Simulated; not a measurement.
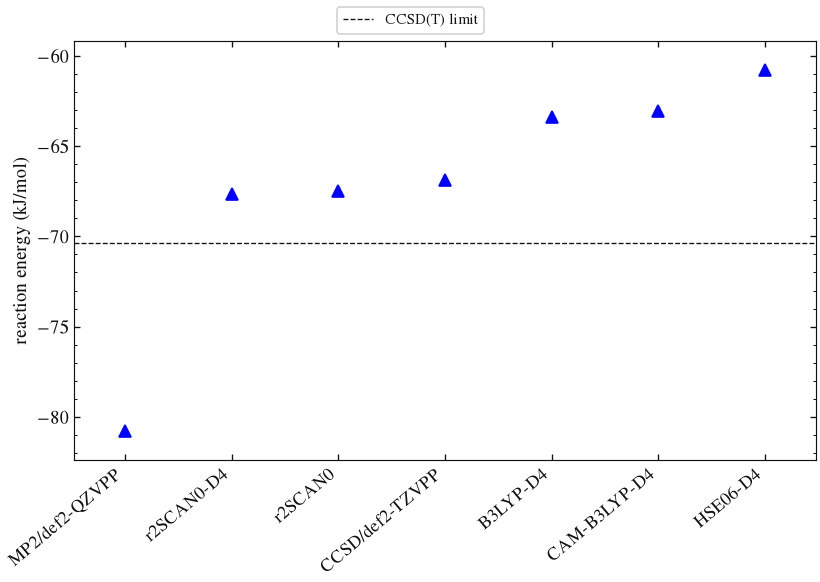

Electronic reaction energy of CH₇FOSi₂ (CO[SiH](F)[SiH3]) + C₂H₆Se (CC[SeH]) → C₂H₈SeSi (CC[Se][SiH3]) + CH₅FOSi (CO[SiH2]F) (SMILES in brackets) at several levels (functionals in def2-TZVPP unless a basis is named), isolated molecules at PBE0-D4 triple-zeta geometries, minima by their frequencies, no zero-point or thermal terms. The line is frozen-core CCSD(T) at the basis limit (MP2 extrapolated from triple and quadruple zeta, plus CCSD(T) less MP2 in a smaller set). No dispersion term is added to r2SCAN0. The distance of MP2/def2-QZVPP and CCSD/def2-TZVPP to the limit includes basis error.

### Which level comes closest to the line (CCSD(T) limit), and which misses most?

Closest r2SCAN0-D4 (−67.6 kJ/mol), against −70.3 kJ/mol; farthest MP2/def2-QZVPP (−80.8 kJ/mol).

### What do zero-point energy and temperature add?

Zero-point change 4.2 kJ/mol; at 298.15 K and 1 bar the CCSD(T) limit plus thermal terms gives an enthalpy of reaction of −67.2 and a free energy of −66.9 kJ/mol (harmonic PBE0-D4 modes, ideal gas).

Known limits of this run: no scalar relativity up to krypton; outer-core shells are correlated without core-valence functions, which makes the correlated values less sure; one conformer of each flexible molecule.
